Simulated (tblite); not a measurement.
**Saddle-point search of C$_{6}$H$_{13}$Al**

The run: saddle-point search of C$_{6}$H$_{13}$Al. Method and program: GFN2-xTB saddle search (eigenvector following) and harmonic vibrations, gas phase (tblite 0.8.0).

The run did not end well.

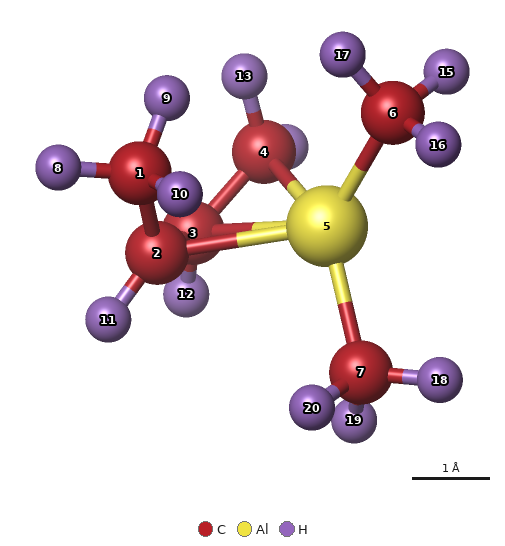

**Figure 1.** The starting structure (ball-and-stick view, seen at a tilt; atoms are numbered from 1 in the order of the input). Sticks mark near contacts. Bond lengths as drawn: Al–C 1.99 to 2.31 Å, C–C 1.37 to 1.51 Å and C–H 1.08 to 1.10 Å.

## Input
```
{"job": {"xc": "GFN2-xTB", "basis": "xTB", "kind": "saddle"}, "charge": 0, "multiplicity": 1}
C      1.669135    -0.574116     0.857042
C      1.452685     0.599161    -0.066212
C      1.086349     0.506739    -1.387590
C      0.251927    -0.535351    -1.923260
Al    -0.750478     0.110186    -0.047074
C     -1.585146    -1.546136     0.676885
C     -1.333012     1.921264     0.538723
H      2.714480    -0.629927     1.163509
H      1.396693    -1.512082     0.375711
H      1.067981    -0.468217     1.772714
H      2.027646     1.474872     0.217901
H      1.177457     1.413166    -1.977766
H      0.539349    -1.554482    -1.661355
H      0.047900    -0.456982    -2.983786
H     -2.207635    -2.014782    -0.090841
H     -2.257347    -1.287623     1.498771
H     -0.917540    -2.327512     1.046580
H     -2.386576     1.912801     0.829906
H     -1.219558     2.677050    -0.244926
H     -0.774309     2.291968     1.405067
```

The first line tells a small driver script what to run in tblite; the rest is the geometry in Å.

Hardware: 1 CPU thread, shared host.

Run as:
```bash
OMP_NUM_THREADS=1 python <driver script> task.json out
```

## What the program printed
```
step      E/eV     max force
  0    -556.50364   0.7312
  1    -556.58036   0.5309
  2    -556.63215   0.4158
  3    -556.68404   0.3460
  4    -556.73779   0.3211
  5    -556.77804   0.2892
  6    -556.83364   0.1935
  7    -556.87938   0.1443
  8    -556.91036   0.1702
  9    -556.93173   0.1743
 10    -556.94828   0.1954
 11    -556.96068   0.0981
 12    -556.96732   0.1915
 13    -556.96361   0.0655
 14    -556.96647   0.0888
 15    -556.96866   0.1078
 16    -556.97114   0.0613
 17    -556.97294   0.1169
 18    -556.97226   0.0399
 19    -556.97342   0.0466
 20    -556.97471   0.0535
 21    -556.97593   0.0496
 22    -556.97733   0.0810
 23    -556.97807   0.1192
 24    -556.98166   0.1772
 25    -556.98183   0.1653
 26    -556.98445   0.1049
 27    -556.98456   0.2056
 28    -556.98575   0.0731
 29    -556.98635   0.0869
 30    -556.98746   0.0893
 31    -556.98875   0.0709
 32    -556.98921   0.1295
 33    -556.98942   0.0422
 34    -556.99026   0.0587
 35    -556.99116   0.0618
 36    -556.99164   0.0388
 37    -556.99224   0.0869
 38    -556.99205   0.0266
 39    -556.99248   0.0283
 40    -556.99295   0.0354
 41    -556.99342   0.0290
 42    -556.99378   0.0563
 43    -556.99435   0.0820
 44    -556.99493   0.1223
 45    -556.99705   0.0851
 46    -556.99771   0.0682
 47    -556.99648   0.1488
 48    -556.99808   0.0482
 49    -556.99817   0.0648
 50    -556.99831   0.0815
 51    -556.99852   0.0512
 52    -556.99763   0.0720
 53    -556.99622   0.0919
 54    -556.99252   0.1886
 55    -556.99635   0.0341
 56    -556.99588   0.0216
 57    -556.99491   0.0651
 58    -556.99570   0.0145
 59    -556.99528   0.0204
 60    -556.99485   0.0275
 61    -556.99435   0.0234
 62    -556.99335   0.0330
 63    -556.99186   0.0414
 64    -556.99177   0.0322
 65    -556.99075   0.0897
 66    -556.99131   0.0150
 67    -556.99078   0.0300
 68    -556.99000   0.0177
 69    -556.98950   0.1019
 70    -556.99005   0.0063
lowest wavenumbers (cm-1): -26.3 30.7 55.0 75.6 90.6 114.0
```

## Trajectory as extended XYZ (Å, eV, eV/Å), 12 frames, from step=0 to step=70
```
20
Properties=species:S:1:pos:R:3:forces:R:3 step=0 energy=-556.50364
C     1.6691   -0.5741    0.8570    0.0130   0.0070  -0.0180
C     1.4527    0.5992   -0.0662    0.6630   0.1550  -0.0130
C     1.0863    0.5067   -1.3876    0.0050   0.0060   0.0000
C     0.2519   -0.5354   -1.9233   -0.3190   0.1980   0.5770
Al   -0.7505    0.1102   -0.0471   -0.3430  -0.3250  -0.5580
C    -1.5851   -1.5461    0.6769   -0.0090  -0.0140   0.0130
C    -1.3330    1.9213    0.5387   -0.0070   0.0070   0.0020
H     2.7145   -0.6299    1.1635    0.0080  -0.0140   0.0040
H     1.3967   -1.5121    0.3757    0.0010  -0.0110   0.0170
H     1.0680   -0.4682    1.7727    0.0130  -0.0030  -0.0170
H     2.0276    1.4749    0.2179   -0.0050  -0.0040   0.0030
H     1.1775    1.4132   -1.9778    0.0150   0.0040   0.0070
H     0.5393   -1.5545   -1.6614    0.0090  -0.0090  -0.0100
H     0.0479   -0.4570   -2.9838   -0.0010   0.0100  -0.0040
H    -2.2076   -2.0148   -0.0908   -0.0130   0.0020  -0.0110
H    -2.2573   -1.2876    1.4988   -0.0170   0.0000   0.0180
H    -0.9175   -2.3275    1.0466    0.0120  -0.0200   0.0080
H    -2.3866    1.9128    0.8299   -0.0020   0.0100  -0.0140
H    -1.2196    2.6771   -0.2449   -0.0060  -0.0050  -0.0020
H    -0.7743    2.2920    1.4051   -0.0160   0.0070  -0.0030
20
Properties=species:S:1:pos:R:3:forces:R:3 step=6 energy=-556.83364
C     1.9639   -0.7164    0.8189    0.0550  -0.0520  -0.0200
C     1.7430    0.5136   -0.0025    0.0550  -0.0140  -0.1850
C     1.0704    0.5922   -1.1617    0.0650   0.0130   0.1310
C     0.1454   -0.4220   -1.7360    0.0330   0.0840   0.0530
Al   -1.0763    0.0995   -0.1974   -0.1000  -0.0710  -0.0170
C    -1.7211   -1.5476    0.7049    0.0130  -0.0660   0.0040
C    -1.5384    1.9735    0.3251   -0.0290  -0.0150   0.0010
H     3.0386   -0.9221    0.8844   -0.1480  -0.0050   0.0220
H     1.4701   -1.5867    0.3853    0.0290   0.1190   0.0440
H     1.5958   -0.5767    1.8394   -0.0150   0.0120  -0.0800
H     2.2800    1.3868    0.3446    0.0940  -0.0060  -0.0270
H     1.0784    1.5468   -1.6781    0.0320   0.0160   0.0260
H     0.4873   -1.4499   -1.5747    0.0270   0.0340  -0.0050
H     0.0149   -0.2764   -2.8078   -0.0150   0.0500   0.0340
H    -2.2102   -2.1467   -0.0738   -0.0270  -0.0430   0.0590
H    -2.4636   -1.3697    1.4842   -0.0310  -0.0090   0.0420
H    -0.9429   -2.1879    1.1343   -0.0740   0.0590  -0.0070
H    -2.5850    2.0430    0.6462    0.0460  -0.0090  -0.0250
H    -1.4110    2.6889   -0.4962    0.0040  -0.0320   0.0060
H    -0.9391    2.3577    1.1608   -0.0160  -0.0640  -0.0560
20
Properties=species:S:1:pos:R:3:forces:R:3 step=12 energy=-556.96732
C     2.0906   -0.7707    0.7652    0.0140  -0.0870   0.0310
C     2.0651    0.4864   -0.0431    0.0010  -0.0020  -0.0200
C     1.2608    0.7200   -1.0774    0.0180  -0.0090   0.0030
C     0.2195   -0.2122   -1.6153    0.0290   0.0030  -0.0050
Al   -1.1944   -0.0130   -0.1903    0.0060   0.0090   0.0120
C    -1.8841   -1.5945    0.8077    0.0070  -0.0080   0.0170
C    -1.7687    1.8585    0.1894   -0.0120   0.0100   0.0430
H     3.0905   -1.2192    0.7454   -0.1680   0.0510   0.0180
H     1.3674   -1.5001    0.3892    0.1110   0.1340   0.0800
H     1.8474   -0.5472    1.8098    0.0340  -0.0390  -0.1130
H     2.7748    1.2456    0.2665   -0.0330  -0.0470  -0.0280
H     1.3337    1.6833   -1.5683    0.0030  -0.0100  -0.0100
H     0.6061   -1.2368   -1.6798   -0.0150   0.0320  -0.0040
H    -0.0466    0.0938   -2.6325    0.0110  -0.0040   0.0410
H    -2.4618   -2.2657    0.1637   -0.0040  -0.0040  -0.0050
H    -2.5572   -1.2772    1.6125    0.0110  -0.0120  -0.0190
H    -1.1064   -2.2116    1.2704   -0.0200   0.0150  -0.0090
H    -2.8169    1.9415    0.4991    0.0470  -0.0040  -0.0110
H    -1.6452    2.4928   -0.6964    0.0000  -0.0030   0.0190
H    -1.1747    2.3264    0.9843   -0.0390  -0.0260  -0.0420
20
Properties=species:S:1:pos:R:3:forces:R:3 step=19 energy=-556.97342
C     2.1117   -0.7968    0.7490    0.0000  -0.0180   0.0120
C     2.1030    0.4655   -0.0505    0.0020   0.0000  -0.0060
C     1.2871    0.7244   -1.0684    0.0060  -0.0020  -0.0020
C     0.2209   -0.1843   -1.5953    0.0050   0.0020   0.0010
Al   -1.2020   -0.0003   -0.1773    0.0010   0.0020   0.0040
C    -1.8745   -1.5834    0.8303   -0.0030  -0.0110   0.0030
C    -1.8231    1.8610    0.1742   -0.0070   0.0090   0.0180
H     3.0698   -1.3113    0.6468   -0.0450   0.0110   0.0050
H     1.3149   -1.4683    0.4299    0.0180   0.0340   0.0250
H     1.9711   -0.5703    1.8081    0.0100  -0.0020  -0.0280
H     2.8353    1.2044    0.2497    0.0020  -0.0060  -0.0090
H     1.3708    1.6888   -1.5548    0.0080  -0.0040  -0.0090
H     0.5925   -1.2115   -1.6856   -0.0010   0.0030   0.0000
H    -0.0597    0.1425   -2.6015    0.0000   0.0000   0.0030
H    -2.3637   -2.3126    0.1750    0.0060   0.0050   0.0050
H    -2.6220   -1.2756    1.5701    0.0050  -0.0080  -0.0140
H    -1.1011   -2.1345    1.3753   -0.0150   0.0050  -0.0060
H    -2.8983    1.9335    0.3711    0.0250  -0.0040  -0.0020
H    -1.6094    2.5115   -0.6823   -0.0040  -0.0050   0.0160
H    -1.3232    2.3172    1.0362   -0.0150  -0.0120  -0.0160
20
Properties=species:S:1:pos:R:3:forces:R:3 step=25 energy=-556.98183
C     2.1323   -0.8232    0.7355    0.0020  -0.0330   0.0060
C     2.1914    0.4305   -0.0757    0.0040  -0.0040   0.0020
C     1.3662    0.7286   -1.0739   -0.0060   0.0010  -0.0110
C     0.2409   -0.1300   -1.5614    0.0090   0.0060   0.0010
Al   -1.2034    0.0242   -0.1587    0.0020  -0.0010   0.0050
C    -1.8650   -1.5627    0.8524   -0.0440  -0.0950   0.0660
C    -1.9277    1.8529    0.1672    0.0120   0.0010   0.0050
H     2.9856   -1.4691    0.5123   -0.0620   0.0270   0.0160
H     1.2115   -1.3744    0.5314    0.0520   0.0520   0.0260
H     2.1683   -0.5840    1.7998    0.0080  -0.0120  -0.0350
H     2.9801    1.1216    0.1944   -0.0130  -0.0120  -0.0060
H     1.4941    1.6794   -1.5772   -0.0030  -0.0100  -0.0030
H     0.5756   -1.1678   -1.6825   -0.0020   0.0020   0.0030
H    -0.0657    0.2209   -2.5530    0.0020  -0.0020   0.0010
H    -2.2156   -2.3670    0.1886    0.0470   0.0970   0.1050
H    -2.7215   -1.2728    1.4801    0.1190  -0.0660  -0.0920
H    -1.1234   -2.0193    1.5240   -0.1260   0.0530  -0.0930
H    -3.0194    1.8701    0.2489   -0.0020  -0.0010   0.0000
H    -1.6565    2.5397   -0.6426    0.0020   0.0020   0.0000
H    -1.5478    2.3025    1.0904    0.0010  -0.0040   0.0070
20
Properties=species:S:1:pos:R:3:forces:R:3 step=31 energy=-556.98875
C     2.1662   -0.8636    0.7113    0.0020  -0.0310   0.0160
C     2.2640    0.3970   -0.0855   -0.0010  -0.0020  -0.0030
C     1.4230    0.7362   -1.0567    0.0000  -0.0020  -0.0010
C     0.2595   -0.0830   -1.5177    0.0040   0.0000   0.0000
Al   -1.2106    0.0578   -0.1381    0.0000   0.0000   0.0040
C    -1.8474   -1.5345    0.8824   -0.0110  -0.0270   0.0090
C    -2.0334    1.8537    0.1362   -0.0100   0.0160   0.0190
H     2.8722   -1.6139    0.3448   -0.0550   0.0400   0.0200
H     1.1555   -1.2758    0.6457    0.0490   0.0290   0.0180
H     2.4011   -0.6698    1.7587   -0.0040  -0.0140  -0.0470
H     3.0874    1.0517    0.1680   -0.0050   0.0000  -0.0030
H     1.5690    1.6853   -1.5576   -0.0010  -0.0020  -0.0040
H     0.5627   -1.1297   -1.6502    0.0010   0.0000   0.0020
H    -0.0584    0.2814   -2.5016    0.0000  -0.0040   0.0000
H    -2.0976   -2.3800    0.2305    0.0110   0.0240   0.0240
H    -2.7606   -1.2810    1.4341    0.0230  -0.0160  -0.0230
H    -1.1356   -1.9199    1.6211   -0.0330   0.0100  -0.0220
H    -3.1276    1.8252    0.0703    0.0400   0.0050   0.0030
H    -1.6877    2.5768   -0.6121   -0.0050  -0.0110   0.0200
H    -1.8016    2.2859    1.1165   -0.0060  -0.0160  -0.0310
20
Properties=species:S:1:pos:R:3:forces:R:3 step=38 energy=-556.99205
C     2.1765   -0.8966    0.6868    0.0000  -0.0050   0.0050
C     2.2945    0.3752   -0.0896   -0.0010   0.0010  -0.0010
C     1.4470    0.7432   -1.0444    0.0000  -0.0010  -0.0010
C     0.2664   -0.0539   -1.4983    0.0020  -0.0020   0.0000
Al   -1.2126    0.0772   -0.1263    0.0000  -0.0020   0.0020
C    -1.8280   -1.5130    0.9107   -0.0060  -0.0180   0.0050
C    -2.0850    1.8541    0.1169   -0.0020   0.0070   0.0080
H     2.7919   -1.6836    0.2457   -0.0210   0.0110   0.0040
H     1.1374   -1.2362    0.6951    0.0080   0.0130   0.0100
H     2.5086   -0.7502    1.7137    0.0020  -0.0020  -0.0150
H     3.1330    1.0102    0.1628   -0.0020   0.0020  -0.0020
H     1.6009    1.6961   -1.5354   -0.0010  -0.0010  -0.0040
H     0.5548   -1.1036   -1.6421    0.0010  -0.0010   0.0020
H    -0.0568    0.3232   -2.4760    0.0000  -0.0040  -0.0010
H    -1.9512   -2.4058    0.2868    0.0070   0.0150   0.0150
H    -2.8049   -1.3060    1.3627    0.0140  -0.0110  -0.0160
H    -1.1644   -1.8044    1.7322   -0.0220   0.0050  -0.0140
H    -3.1686    1.8079   -0.0406    0.0190   0.0030   0.0040
H    -1.6944    2.6016   -0.5832    0.0010  -0.0050   0.0110
H    -1.9450    2.2649    1.1226    0.0010  -0.0070  -0.0110
20
Properties=species:S:1:pos:R:3:forces:R:3 step=44 energy=-556.99493
C     2.1800   -0.9418    0.6445    0.0030  -0.0170   0.0110
C     2.2998    0.3635   -0.0749    0.0010  -0.0020  -0.0010
C     1.4469    0.7623   -1.0125    0.0010  -0.0010  -0.0020
C     0.2731   -0.0325   -1.4848    0.0010   0.0000  -0.0020
Al   -1.2121    0.0858   -0.1182    0.0000  -0.0050   0.0030
C    -1.8039   -1.4900    0.9538   -0.0230  -0.0780   0.0410
C    -2.1150    1.8529    0.0818    0.0010   0.0030   0.0040
H     2.6826   -1.7411    0.0941   -0.0280   0.0290   0.0210
H     1.1241   -1.2128    0.7481    0.0260   0.0110   0.0070
H     2.6301   -0.8808    1.6341   -0.0120  -0.0040  -0.0310
H     3.1347    0.9921    0.2025   -0.0010   0.0010  -0.0030
H     1.5890    1.7334   -1.4698    0.0010  -0.0020  -0.0050
H     0.5679   -1.0781   -1.6425   -0.0010  -0.0010   0.0010
H    -0.0505    0.3593   -2.4567    0.0000  -0.0030  -0.0010
H    -1.7581   -2.4350    0.3941   -0.0050   0.0950   0.0730
H    -2.8481   -1.3548    1.2684    0.1000  -0.0320  -0.0310
H    -1.2239   -1.6474    1.8736   -0.0780   0.0070  -0.0940
H    -3.1834    1.8021   -0.1559    0.0080   0.0020   0.0030
H    -1.6803    2.6111   -0.5794    0.0030  -0.0010   0.0060
H    -2.0529    2.2519    1.0996    0.0030  -0.0030   0.0000
20
Properties=species:S:1:pos:R:3:forces:R:3 step=50 energy=-556.99831
C     2.1636   -0.9600    0.6312    0.0040  -0.0390   0.0140
C     2.3325    0.3383   -0.0906   -0.0010  -0.0050  -0.0030
C     1.4835    0.7641   -1.0198    0.0010  -0.0020   0.0000
C     0.2813    0.0026   -1.4723    0.0010   0.0000  -0.0010
Al   -1.2043    0.1053   -0.1032   -0.0010   0.0000   0.0030
C    -1.7719   -1.4739    0.9775   -0.0090  -0.0250   0.0100
C    -2.1597    1.8472    0.0766   -0.0100   0.0100   0.0130
H     2.5521   -1.7932    0.0379   -0.0340   0.0580   0.0460
H     1.0973   -1.1444    0.8119    0.0560   0.0090   0.0010
H     2.6910   -0.9483    1.5843   -0.0330  -0.0050  -0.0540
H     3.1921    0.9365    0.1776   -0.0030   0.0020  -0.0020
H     1.6522    1.7273   -1.4845   -0.0010  -0.0010  -0.0040
H     0.5510   -1.0484   -1.6436    0.0000  -0.0020   0.0010
H    -0.0532    0.4085   -2.4350   -0.0010  -0.0030  -0.0010
H    -1.5922   -2.4329    0.4771   -0.0030   0.0280   0.0200
H    -2.8473   -1.4192    1.1843    0.0300  -0.0100  -0.0110
H    -1.2785   -1.5381    1.9545   -0.0250   0.0000  -0.0300
H    -3.1997    1.7833   -0.2650    0.0290   0.0060   0.0110
H    -1.6845    2.6414   -0.5106   -0.0040  -0.0080   0.0120
H    -2.2055    2.2042    1.1116    0.0040  -0.0090  -0.0240
20
Properties=species:S:1:pos:R:3:forces:R:3 step=57 energy=-556.99491
C     2.1796   -1.0242    0.5827    0.0000   0.0070  -0.0030
C     2.3500    0.3043   -0.0829   -0.0030  -0.0020  -0.0010
C     1.4939    0.7750   -0.9832    0.0030  -0.0010   0.0000
C     0.2827    0.0398   -1.4554    0.0010  -0.0010  -0.0010
Al   -1.2114    0.1260   -0.0952   -0.0020   0.0010   0.0010
C    -1.7378   -1.4319    1.0359    0.0060   0.0060  -0.0070
C    -2.2194    1.8429    0.0307   -0.0270   0.0310   0.0070
H     2.5202   -1.8337   -0.0662   -0.0050   0.0050   0.0050
H     1.1198   -1.1931    0.8005   -0.0010   0.0050   0.0020
H     2.7457   -1.0732    1.5096    0.0000   0.0050   0.0000
H     3.2152    0.8861    0.2024   -0.0010   0.0000  -0.0020
H     1.6619    1.7570   -1.4074    0.0000  -0.0070  -0.0020
H     0.5421   -1.0079   -1.6590    0.0000  -0.0010   0.0010
H    -0.0498    0.4786   -2.4047   -0.0010  -0.0030   0.0000
H    -1.4524   -2.4021    0.6164    0.0060  -0.0120  -0.0080
H    -2.8246   -1.4499    1.1675   -0.0180  -0.0020  -0.0040
H    -1.3136   -1.3936    2.0447    0.0020   0.0000   0.0090
H    -3.2149    1.7713   -0.4260    0.0570   0.0120   0.0290
H    -1.7015    2.6661   -0.4771   -0.0250  -0.0320   0.0280
H    -2.3859    2.1624    1.0666    0.0090  -0.0120  -0.0530
20
Properties=species:S:1:pos:R:3:forces:R:3 step=63 energy=-556.99186
C     2.1895   -1.0621    0.5572    0.0030   0.0040   0.0000
C     2.3682    0.2800   -0.0785   -0.0060   0.0010  -0.0050
C     1.5093    0.7804   -0.9600    0.0050  -0.0040   0.0030
C     0.2873    0.0686   -1.4404    0.0010  -0.0010  -0.0030
Al   -1.2162    0.1423   -0.0899    0.0000   0.0000   0.0010
C    -1.7166   -1.4042    1.0685    0.0010  -0.0050   0.0000
C    -2.2661    1.8368   -0.0002    0.0220  -0.0260   0.0010
H     2.5042   -1.8601   -0.1185   -0.0040   0.0070   0.0070
H     1.1319   -1.2195    0.7916   -0.0010   0.0040   0.0030
H     2.7730   -1.1433    1.4712   -0.0040   0.0050  -0.0050
H     3.2414    0.8465    0.2130   -0.0020   0.0010  -0.0030
H     1.6832    1.7706   -1.3621    0.0000  -0.0070  -0.0020
H     0.5348   -0.9779   -1.6653   -0.0010   0.0020   0.0010
H    -0.0435    0.5293   -2.3803    0.0010  -0.0050   0.0020
H    -1.4031   -2.3773    0.6748   -0.0020   0.0050   0.0010
H    -2.8048   -1.4452    1.1890    0.0020  -0.0030  -0.0030
H    -1.3044   -1.3315    2.0810   -0.0060  -0.0030  -0.0080
H    -3.2319    1.7513   -0.5078   -0.0300  -0.0060  -0.0170
H    -1.7436    2.6760   -0.4696    0.0260   0.0250  -0.0150
H    -2.4928    2.1394    1.0262   -0.0030   0.0050   0.0410
20
Properties=species:S:1:pos:R:3:forces:R:3 step=70 energy=-556.99005
C     2.1980   -1.0836    0.5374   -0.0010   0.0030   0.0000
C     2.3723    0.2676   -0.0800   -0.0020   0.0010  -0.0010
C     1.5091    0.7812   -0.9491    0.0000  -0.0010  -0.0010
C     0.2834    0.0788   -1.4344    0.0000  -0.0010  -0.0010
Al   -1.2200    0.1481   -0.0838    0.0000  -0.0010   0.0000
C    -1.7024   -1.3854    1.0991    0.0010   0.0000  -0.0030
C    -2.2873    1.8325   -0.0198    0.0040  -0.0020   0.0040
H     2.5200   -1.8707   -0.1474   -0.0030   0.0020   0.0040
H     1.1409   -1.2497    0.7662    0.0000   0.0040   0.0020
H     2.7790   -1.1732    1.4521   -0.0010   0.0040   0.0010
H     3.2475    0.8296    0.2143   -0.0010   0.0010  -0.0020
H     1.6816    1.7772   -1.3371    0.0000  -0.0030  -0.0030
H     0.5274   -0.9651   -1.6735    0.0000  -0.0010   0.0010
H    -0.0489    0.5525   -2.3673    0.0000  -0.0030  -0.0010
H    -1.3915   -2.3625    0.7145    0.0010  -0.0030  -0.0030
H    -2.7889   -1.4269    1.2322   -0.0050  -0.0020  -0.0030
H    -1.2790   -1.2988    2.1056   -0.0010  -0.0020   0.0000
H    -3.1928    1.7723   -0.6336    0.0000   0.0010   0.0000
H    -1.7238    2.6967   -0.3877    0.0050   0.0030   0.0010
H    -2.6245    2.0794    0.9922    0.0020   0.0000   0.0060
```

## What the run reported

| quantity | value |
| --- | --- |
| outcome | not converged |
| total energy | −556.9900 eV |
| point group | C1 |
| wall time | 41 s |
| peak memory | 0.21 GiB |

## What went wrong

The run did not converge. At least one of its steps failed, so the values that rest on that step are not results.

Hardware used: one thread of Intel Xeon Platinum 8175M. The machine was shared with other jobs.
